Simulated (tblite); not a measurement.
## C₇H₁₆Si₂: geometry relaxation (part 1 of 3)

C₇H₁₆Si₂, computed with GFN2-xTB geometry optimisation, gas phase (tblite 0.8.0).

It belongs to a series of runs on one base structure; here: constitutional isomer.

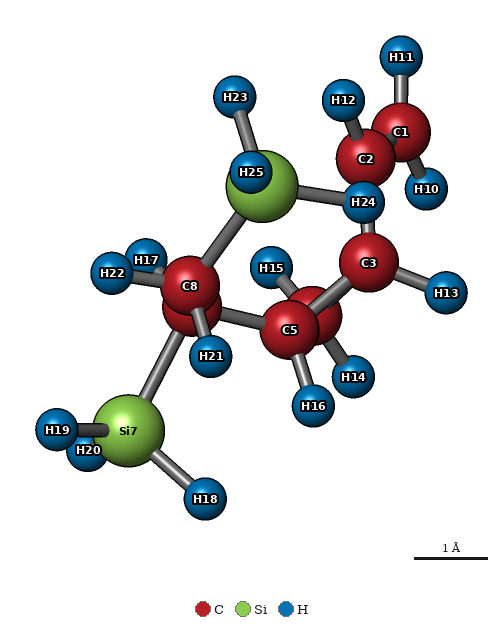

Fig. 1: The structure as given in the input (ball-and-stick view, seen at a tilt; atoms are numbered from 1 in the order of the input).

### The input
```
{"job": {"kind": "relax", "xc": "GFN2-xTB", "basis": "xTB"}, "charge": 0, "multiplicity": 1}
C      3.168400     1.284800    -0.022200
C      1.820400     1.312600     0.284800
C      1.300000     0.043000     0.798400
C      1.590700    -1.081400    -0.241200
C      0.213400    -0.812600     0.268300
C     -0.862400    -0.446200    -0.676400
Si    -1.751700    -2.134900    -0.997000
C     -2.015700     0.320900    -0.014700
Si    -1.625800     1.890800     0.790300
H      3.717000     0.351300     0.123300
H      3.627500     2.185100    -0.401500
H      1.361500     2.245200     0.132000
H      1.763300    -0.261000     1.805800
H      2.110900    -1.999400     0.182600
H      1.942600    -0.700000    -1.191800
H     -0.134700    -1.667300     0.974900
H     -0.603600    -0.068400    -1.653700
H     -1.696500    -2.818500     0.310000
H     -3.159600    -1.840100    -1.285500
H     -1.085300    -2.859700    -2.055400
H     -2.466400    -0.427700     0.697400
H     -2.814900     0.500200    -0.804800
H     -0.960000     2.792800    -0.190400
H     -0.617400     1.671200     1.831200
H     -2.832500     2.543200     1.344600
```

The first line tells a small driver script what to run in tblite; the rest is the geometry in Å.

Machine: 1 CPU thread, shared host.

Launched with:
```bash
OMP_NUM_THREADS=1 python <driver script> task.json out
```

### The program's output
```
step      E/eV     max force
  0    -720.68782    4.063
  1    -721.18005    3.015
  2    -721.34943    0.869
  3    -721.44877    0.594
  4    -721.59556    0.778
  5    -721.66562    0.723
  6    -721.76016    0.533
  7    -721.79388    0.458
  8    -721.82216    0.387
  9    -721.84498    0.401
 10    -721.86687    0.357
 11    -721.88607    0.306
 12    -721.90561    0.337
 13    -721.92793    0.390
 14    -721.95387    0.417
 15    -721.97692    0.395
 16    -721.99314    0.299
 17    -722.00737    0.310
 18    -722.01965    0.241
 19    -722.02807    0.248
 20    -722.03556    0.217
 21    -722.04472    0.245
 22    -722.05628    0.375
 23    -722.06909    0.395
 24    -722.08019    0.258
 25    -722.08885    0.165
 26    -722.09764    0.221
 27    -722.10806    0.302
 28    -722.11920    0.291
 29    -722.12993    0.223
 30    -722.13985    0.212
 31    -722.14861    0.216
 32    -722.15633    0.241
 33    -722.16342    0.166
 34    -722.17005    0.177
 35    -722.17693    0.196
 36    -722.18448    0.181
 37    -722.19256    0.198
 38    -722.20040    0.188
 39    -722.20705    0.163
 40    -722.21232    0.148
 41    -722.21692    0.124
 42    -722.22032    0.128
 43    -722.22327    0.119
 44    -722.22610    0.132
 45    -722.22920    0.128
 46    -722.23250    0.122
 47    -722.23587    0.125
 48    -722.23880    0.105
 49    -722.24114    0.100
 50    -722.24280    0.093
 51    -722.24409    0.077
 52    -722.24526    0.083
 53    -722.24676    0.076
 54    -722.24880    0.088
 55    -722.25129    0.119
 56    -722.25356    0.109
 57    -722.25534    0.084
 58    -722.25683    0.080
 59    -722.25839    0.089
 60    -722.25987    0.120
 61    -722.26099    0.095
 62    -722.26176    0.053
 63    -722.26240    0.053
 64    -722.26302    0.066
 65    -722.26363    0.082
 66    -722.26428    0.068
 67    -722.26517    0.062
 68    -722.26644    0.062
 69    -722.26797    0.073
 70    -722.26932    0.080
 71    -722.27032    0.062
 72    -722.27117    0.061
 73    -722.27210    0.073
 74    -722.27302    0.072
 75    -722.27369    0.062
 76    -722.27412    0.061
 77    -722.27448    0.051
 78    -722.27493    0.049
 79    -722.27551    0.053
 80    -722.27606    0.049
 81    -722.27653    0.049
 82    -722.27706    0.055
 83    -722.27776    0.058
 84    -722.27850    0.060
 85    -722.27914    0.053
 86    -722.27967    0.054
 87    -722.28021    0.047
 88    -722.28088    0.058
 89    -722.28171    0.072
 90    -722.28272    0.073
 91    -722.28387    0.100
 92    -722.28531    0.122
 93    -722.28690    0.121
 94    -722.28900    0.111
 95    -722.29010    0.164
 96    -722.29277    0.143
 97    -722.29466    0.114
 98    -722.29748    0.178
 99    -722.29931    0.145
100    -722.30187    0.141
101    -722.30529    0.156
102    -722.30687    0.201
103    -722.30920    0.159
104    -722.31106    0.154
105    -722.31380    0.095
106    -722.31582    0.082
107    -722.31810    0.138
108    -722.31936    0.119
109    -722.32073    0.099
110    -722.32228    0.085
111    -722.32389    0.118
112    -722.32577    0.084
113    -722.32808    0.101
114    -722.32997    0.093
115    -722.33195    0.097
116    -722.33466    0.088
117    -722.33759    0.147
118    -722.34039    0.181
119    -722.34263    0.109
120    -722.34470    0.077
121    -722.34654    0.093
122    -722.34827    0.085
123    -722.35059    0.116
124    -722.35249    0.155
125    -722.35430    0.116
126    -722.35634    0.131
127    -722.35827    0.090
128    -722.36002    0.114
129    -722.36179    0.132
130    -722.36389    0.144
131    -722.36713    0.154
132    -722.37183    0.138
133    -722.37512    0.140
134    -722.37720    0.109
135    -722.37876    0.079
136    -722.38023    0.099
137    -722.38224    0.140
138    -722.38362    0.091
139    -722.38524    0.070
140    -722.38667    0.065
141    -722.38814    0.059
142    -722.38934    0.051
143    -722.39024    0.091
144    -722.39088    0.087
145    -722.39148    0.041
146    -722.39220    0.057
147    -722.39300    0.065
148    -722.39395    0.091
149    -722.39511    0.092
150    -722.39621    0.071
151    -722.39717    0.052
152    -722.39793    0.044
153    -722.39835    0.040
154    -722.39858    0.037
155    -722.39879    0.032
156    -722.39906    0.043
157    -722.39943    0.048
158    -722.39975    0.038
159    -722.39994    0.027
160    -722.40006    0.023
161    -722.40014    0.023
162    -722.40022    0.021
163    -722.40030    0.020
164    -722.40039    0.022
165    -722.40050    0.020
166    -722.40060    0.022
167    -722.40067    0.020
168    -722.40073    0.016
169    -722.40078    0.024
170    -722.40084    0.029
171    -722.40089    0.030
172    -722.40094    0.026
173    -722.40099    0.018
174    -722.40104    0.013
175    -722.40107    0.012
176    -722.40110    0.013
177    -722.40112    0.013
178    -722.40114    0.013
179    -722.40116    0.011
180    -722.40118    0.010
```

### Trajectory as extended XYZ (Å, eV, eV/Å), 19 of the 181 frames kept, from step=0 to step=180
```
25
Properties=species:S:1:pos:R:3:forces:R:3 step=0 energy=-720.68782
C     3.1684    1.2848   -0.0222   -2.6110   0.1960   0.6110
C     1.8204    1.3126    0.2848    4.0120  -0.3640  -0.5270
C     1.3000    0.0430    0.7984    1.5010  -1.4820   0.6760
C     1.5907   -1.0814   -0.2412    0.7010  -0.8460   1.5420
C     0.2134   -0.8126    0.2683   -0.1060  -1.4050   0.6350
C    -0.8624   -0.4462   -0.6764   -1.8250  -1.2470  -0.1410
Si   -1.7517   -2.1349   -0.9970   -0.1270   0.0030  -0.0220
C    -2.0157    0.3209   -0.0147   -1.4800  -1.9280  -1.2160
Si   -1.6258    1.8908    0.7903    0.8190   2.2220   0.9400
H     3.7170    0.3513    0.1233    0.0120   0.7390  -0.1920
H     3.6275    2.1851   -0.4015    0.2590  -0.3230   0.0930
H     1.3615    2.2452    0.1320   -1.0520   0.5140   0.0820
H     1.7633   -0.2610    1.8058   -1.0680   0.7150  -1.1470
H     2.1109   -1.9994    0.1826   -0.5860   1.1920  -0.9500
H     1.9426   -0.7000   -1.1918   -0.3110  -0.4800   0.0510
H    -0.1347   -1.6673    0.9749    0.6520   1.7910  -0.6790
H    -0.6036   -0.0684   -1.6537    0.6480   0.7170   0.1890
H    -1.6965   -2.8185    0.3100   -0.1640  -0.1480  -0.3120
H    -3.1596   -1.8401   -1.2855    0.0820  -0.2010  -0.1790
H    -1.0853   -2.8597   -2.0554    0.0550  -0.2480  -0.1690
H    -2.4664   -0.4277    0.6974    0.1340   0.9850  -0.2900
H    -2.8149    0.5002   -0.8048    0.7680  -0.2150   0.8170
H    -0.9600    2.7928   -0.1904   -0.3310  -0.1170   0.1380
H    -0.6174    1.6712    1.8312   -0.1880   0.0690   0.1660
H    -2.8325    2.5432    1.3446    0.2070  -0.1400  -0.1160
25
Properties=species:S:1:pos:R:3:forces:R:3 step=10 energy=-721.86687
C     3.2066    1.3740   -0.0379   -0.2090   0.0100  -0.0290
C     1.9153    1.3003    0.2553    0.0820  -0.0440   0.0450
C     1.4008   -0.0125    0.7374    0.1030  -0.0050  -0.0980
C     1.6149   -1.1717   -0.2043   -0.1450  -0.0080   0.1010
C     0.2273   -0.8415    0.2839    0.0230   0.0890  -0.1200
C    -0.9133   -0.5130   -0.6523   -0.0930  -0.0760  -0.0360
Si   -1.7625   -2.1829   -1.0668   -0.1090  -0.2390  -0.0490
C    -2.0372    0.3111   -0.0030    0.1200   0.1210   0.0850
Si   -1.5611    1.9551    0.8076   -0.0230   0.0470   0.0370
H     3.8066    0.4808    0.0723    0.0640   0.1390  -0.0860
H     3.7224    2.2490   -0.3994   -0.1830   0.0490   0.1020
H     1.2307    2.1381    0.2127    0.1980  -0.0190  -0.1050
H     1.6010   -0.1669    1.7961    0.2420  -0.0130  -0.0720
H     2.1235   -2.0729    0.1047   -0.0950  -0.0300   0.0700
H     1.8671   -0.8636   -1.2198   -0.1680  -0.1830   0.2570
H    -0.1130   -1.4780    1.0996   -0.0080   0.0340  -0.0530
H    -0.5361    0.0270   -1.5314   -0.0310  -0.0860   0.1700
H    -1.7665   -2.9337    0.2082   -0.0140   0.0130  -0.2350
H    -3.1818   -1.9459   -1.3980    0.2430  -0.0440  -0.1130
H    -1.0843   -2.9627   -2.1091   -0.0450   0.1170   0.0850
H    -2.5324   -0.2871    0.7668    0.0380  -0.0730  -0.0140
H    -2.7962    0.5052   -0.7650    0.0200   0.0140   0.0240
H    -1.0067    2.8551   -0.2046    0.0360   0.0450   0.0040
H    -0.6450    1.7176    1.9218    0.0170   0.0720  -0.0030
H    -2.7911    2.5431    1.3344   -0.0650   0.0700   0.0320
25
Properties=species:S:1:pos:R:3:forces:R:3 step=20 energy=-722.03556
C     3.2198    1.4388   -0.0744   -0.0650   0.0380  -0.0760
C     1.9393    1.2608    0.2060   -0.0080  -0.0580   0.0010
C     1.4467   -0.0510    0.7059   -0.1040  -0.0080   0.0090
C     1.5499   -1.2784   -0.1526   -0.0870  -0.0700  -0.0010
C     0.2044   -0.8489    0.3557   -0.0340   0.0830   0.0280
C    -0.9284   -0.5288   -0.6000   -0.0140  -0.0220   0.0570
Si   -1.7459   -2.2146   -1.1252    0.0480   0.0810   0.0130
C    -2.0247    0.3348    0.0528    0.0050  -0.0570  -0.0350
Si   -1.5617    2.0089    0.8378   -0.0010  -0.0670  -0.0150
H     3.9333    0.6283   -0.0433   -0.0710   0.0710   0.0440
H     3.5998    2.4072   -0.3504    0.0580  -0.0090  -0.0850
H     1.2621    2.1045    0.1599   -0.0680  -0.1500   0.0070
H     1.7457   -0.1803    1.7461   -0.0190  -0.0490  -0.0370
H     2.0097   -2.1790    0.2208    0.0530  -0.0380   0.0250
H     1.7369   -1.0873   -1.2000    0.0340  -0.0890  -0.0090
H    -0.1663   -1.4145    1.2108    0.0500   0.0530  -0.0470
H    -0.5308    0.0085   -1.4711   -0.0120  -0.0460   0.1080
H    -1.8199   -3.0691    0.0775   -0.0060   0.1420  -0.1500
H    -3.1176   -1.9907   -1.6174    0.1730   0.0580   0.0560
H    -1.0146   -2.9508   -2.1674    0.0430   0.1770   0.1180
H    -2.5247   -0.2635    0.8218    0.0230   0.0300  -0.0150
H    -2.7823    0.5407   -0.7094   -0.0190  -0.0460   0.0310
H    -1.0014    2.9103   -0.1744   -0.0030  -0.0200   0.0010
H    -0.6351    1.8341    1.9562   -0.0010   0.0120  -0.0130
H    -2.8050    2.6041    1.3434    0.0270  -0.0170  -0.0130
25
Properties=species:S:1:pos:R:3:forces:R:3 step=30 energy=-722.13985
C     3.1570    1.4913   -0.1587   -0.0030   0.0030   0.0450
C     1.9013    1.1906    0.1299    0.0410  -0.1050  -0.0070
C     1.4962   -0.1303    0.6767   -0.1300  -0.0090   0.1190
C     1.4908   -1.4213   -0.0929   -0.0650   0.0150  -0.0370
C     0.1973   -0.8613    0.4336   -0.0210   0.0460   0.0730
C    -0.9148   -0.4885   -0.5252    0.0680  -0.1240  -0.0150
Si   -1.6644   -2.1352   -1.1750    0.0340   0.0480  -0.0290
C    -2.0382    0.3415    0.1195    0.1280  -0.1350  -0.1010
Si   -1.5640    2.0365    0.8497   -0.0480  -0.1080  -0.0170
H     3.9529    0.7651   -0.0723   -0.0990   0.0290  -0.0240
H     3.4542    2.4812   -0.4673   -0.0530  -0.0670  -0.0600
H     1.1283    1.9478    0.0689    0.0710  -0.1050  -0.1120
H     1.8537   -0.2553    1.6960    0.0480   0.0980   0.0690
H     1.9242   -2.3036    0.3582   -0.0270   0.0440  -0.0120
H     1.6384   -1.3687   -1.1594    0.0400   0.0410  -0.0730
H    -0.1985   -1.3488    1.3216    0.0010  -0.0080  -0.0170
H    -0.4928    0.0594   -1.3762    0.0130   0.1230   0.1460
H    -1.8618   -3.0526   -0.0473    0.0230   0.0270  -0.0460
H    -2.9722   -1.8524   -1.7701    0.0160  -0.0190  -0.0650
H    -0.7555   -2.7210   -2.1622   -0.0470  -0.0290   0.0290
H    -2.5160   -0.2727    0.8929    0.0850   0.1400  -0.0110
H    -2.8047    0.4934   -0.6496    0.0450   0.0780   0.1160
H    -0.9914    2.9074   -0.1879   -0.0820  -0.0490   0.0350
H    -0.6202    1.8995    1.9616   -0.0270  -0.0080  -0.0270
H    -2.8107    2.6223    1.3445   -0.0110   0.0740   0.0210
25
Properties=species:S:1:pos:R:3:forces:R:3 step=40 energy=-722.21232
C     3.0862    1.4699   -0.2265   -0.0190   0.0170   0.0050
C     1.8510    1.0997    0.0641    0.0230  -0.0440  -0.0440
C     1.5070   -0.1822    0.7221   -0.0650   0.0080   0.0480
C     1.4550   -1.4852   -0.0308   -0.0190   0.0230   0.0240
C     0.1898   -0.8814    0.5160    0.0200  -0.0490  -0.0040
C    -0.8740   -0.4417   -0.4678    0.0650  -0.0820   0.0140
Si   -1.5846   -2.0431   -1.2543    0.0720   0.0880   0.0050
C    -2.0203    0.3440    0.1815    0.0830  -0.0810  -0.0320
Si   -1.5861    2.0500    0.8826    0.0040  -0.0030  -0.0300
H     3.9383    0.8269   -0.0591   -0.0920   0.0630   0.0480
H     3.2892    2.4440   -0.6389    0.0630  -0.0480  -0.0800
H     1.0236    1.7685   -0.1402    0.0740  -0.0220  -0.0080
H     1.9290   -0.2525    1.7215   -0.0330  -0.0030   0.0130
H     1.8647   -2.3729    0.4305    0.0100   0.0520  -0.0260
H     1.5959   -1.4435   -1.1014    0.0170  -0.0020   0.0370
H    -0.2290   -1.3660    1.3942    0.0220   0.0320  -0.0200
H    -0.3916    0.1878   -1.2253   -0.1030  -0.0600  -0.0090
H    -1.8595   -2.9884   -0.1739   -0.0250  -0.0490   0.0460
H    -2.8411   -1.7551   -1.9412   -0.0190   0.0410  -0.0840
H    -0.6064   -2.6272   -2.1670    0.0010  -0.0210  -0.0610
H    -2.4484   -0.2683    0.9805   -0.0760   0.0120  -0.0910
H    -2.7977    0.4854   -0.5763   -0.0310  -0.0560   0.1330
H    -1.0645    2.8729   -0.2088    0.0460   0.0890  -0.0250
H    -0.6201    1.9114    1.9663    0.0480   0.0590   0.0580
H    -2.8173    2.6712    1.3616   -0.0660   0.0370   0.0850
25
Properties=species:S:1:pos:R:3:forces:R:3 step=50 energy=-722.24280
C     3.0629    1.4546   -0.2581   -0.0040  -0.0160   0.0070
C     1.8329    1.0694    0.0321   -0.0400  -0.0090  -0.0420
C     1.4991   -0.1832    0.7521   -0.0160   0.0340  -0.0300
C     1.4569   -1.4949    0.0073    0.0330   0.0530   0.0130
C     0.1889   -0.8939    0.5447    0.0030  -0.0440  -0.0360
C    -0.8714   -0.4539   -0.4419    0.0240   0.0300   0.0040
Si   -1.5562   -2.0248   -1.2999   -0.0030   0.0450   0.0200
C    -2.0140    0.3285    0.2211    0.0090   0.0160  -0.0030
Si   -1.5915    2.0582    0.8972    0.0120  -0.0090   0.0250
H     3.9213    0.8616    0.0132    0.0080   0.0150   0.0010
H     3.2575    2.3759   -0.7826    0.0260  -0.0320   0.0370
H     0.9958    1.6917   -0.2601    0.0430  -0.0350  -0.0110
H     1.9204   -0.2338    1.7529   -0.0200   0.0290  -0.0310
H     1.8784   -2.3781    0.4665   -0.0250   0.0570   0.0060
H     1.6047   -1.4494   -1.0630    0.0060  -0.0170   0.0520
H    -0.2312   -1.3728    1.4245    0.0070   0.0170  -0.0120
H    -0.4018    0.1865   -1.1959   -0.0070  -0.0040   0.0060
H    -1.8793   -2.9761   -0.2378   -0.0600  -0.0690  -0.0140
H    -2.7557   -1.6820   -2.0632   -0.0410   0.0140  -0.0100
H    -0.5707   -2.6066   -2.2090    0.0330  -0.0020   0.0090
H    -2.4423   -0.2844    1.0190    0.0220   0.0250   0.0090
H    -2.8123    0.4603   -0.5144   -0.0120  -0.0210  -0.0060
H    -1.0830    2.9062   -0.1868   -0.0180  -0.0170  -0.0190
H    -0.6086    1.9855    1.9741    0.0560  -0.0230   0.0260
H    -2.8117    2.6796    1.4170   -0.0380  -0.0370  -0.0010
25
Properties=species:S:1:pos:R:3:forces:R:3 step=60 energy=-722.25987
C     3.0659    1.4400   -0.2717   -0.0270   0.0120   0.0170
C     1.8253    1.0603   -0.0202   -0.0090  -0.0080  -0.0350
C     1.4822   -0.1588    0.7490   -0.0090   0.0320  -0.0140
C     1.4640   -1.4915    0.0391    0.0880   0.0760   0.0290
C     0.1850   -0.8940    0.5469    0.0250  -0.0270  -0.0100
C    -0.8789   -0.4627   -0.4345    0.0040   0.0120   0.0120
Si   -1.5682   -2.0122   -1.3230   -0.0080  -0.0060  -0.0290
C    -2.0031    0.3223    0.2508   -0.0330   0.0080   0.0180
Si   -1.5798    2.0528    0.9256   -0.0050  -0.0150  -0.0170
H     3.9139    0.8763    0.0818    0.0040   0.0070  -0.0030
H     3.2802    2.3282   -0.8416    0.0310   0.0030   0.0270
H     0.9977    1.6507   -0.3932    0.0350  -0.0270  -0.0050
H     1.8917   -0.1645    1.7554    0.0000  -0.0100  -0.0330
H     1.8935   -2.3488    0.5367   -0.0360   0.0010  -0.0270
H     1.6375   -1.4692   -1.0281   -0.0190  -0.0350   0.0550
H    -0.2313   -1.3629    1.4336   -0.0070   0.0270   0.0060
H    -0.4205    0.1805   -1.1939    0.0090  -0.0100   0.0200
H    -1.9752   -3.0203   -0.3438   -0.0150   0.0230   0.0310
H    -2.7225   -1.6206   -2.1327   -0.0270   0.0120  -0.0140
H    -0.5344   -2.5727   -2.1909    0.0160  -0.0270  -0.0200
H    -2.4103   -0.2805    1.0661    0.0100  -0.0460   0.0120
H    -2.8208    0.4428   -0.4639   -0.0360   0.0260  -0.0130
H    -1.1171    2.9063   -0.1749   -0.0160  -0.0030   0.0040
H    -0.5610    2.0072    1.9753   -0.0210  -0.0260  -0.0240
H    -2.8246    2.6155    1.4612    0.0440   0.0000   0.0160
25
Properties=species:S:1:pos:R:3:forces:R:3 step=70 energy=-722.26932
C     3.0788    1.4418   -0.2688   -0.0220   0.0410   0.0270
C     1.8287    1.0614   -0.0704    0.0410  -0.0240  -0.0070
C     1.4740   -0.1311    0.7333   -0.0010   0.0040  -0.0070
C     1.4684   -1.4850    0.0653    0.0740   0.0260   0.0160
C     0.1825   -0.8840    0.5473    0.0290   0.0190  -0.0020
C    -0.8872   -0.4697   -0.4364    0.0220   0.0180   0.0050
Si   -1.5790   -2.0002   -1.3529   -0.0050  -0.0100  -0.0080
C    -2.0153    0.2958    0.2653   -0.0070   0.0140   0.0100
Si   -1.5783    2.0254    0.9317   -0.0090   0.0080   0.0310
H     3.9085    0.8954    0.1466    0.0220  -0.0270   0.0370
H     3.3300    2.3146   -0.8446   -0.0140   0.0370  -0.0410
H     1.0149    1.6250   -0.5072    0.0210  -0.0050  -0.0020
H     1.8814   -0.0998    1.7405   -0.0210  -0.0360  -0.0410
H     1.8950   -2.3261    0.5907   -0.0150  -0.0150   0.0170
H     1.6588   -1.5012   -0.9978   -0.0540   0.0030   0.0000
H    -0.2234   -1.3252    1.4533   -0.0380   0.0100  -0.0360
H    -0.4330    0.1841   -1.1876    0.0000   0.0210  -0.0150
H    -2.0489   -2.9832   -0.3772    0.0010  -0.0190   0.0220
H    -2.7094   -1.5751   -2.1842    0.0290  -0.0020  -0.0120
H    -0.5309   -2.5843   -2.1918   -0.0350  -0.0100   0.0120
H    -2.3930   -0.3269    1.0801   -0.0260   0.0300   0.0250
H    -2.8506    0.4177   -0.4290   -0.0030  -0.0190  -0.0300
H    -1.1601    2.8954   -0.1753   -0.0060  -0.0460   0.0190
H    -0.5310    1.9670    1.9506    0.0170  -0.0130  -0.0240
H    -2.7919    2.5925    1.5274    0.0000  -0.0070   0.0030
```

Cost: the GFN2-xTB geometry optimisation behind this (25 atoms in its input) took 3.5 s (wall time) on one thread of Arm Neoverse N1, with a peak memory of 0.18 GiB. The machine was shared with other jobs, which can slow a run.
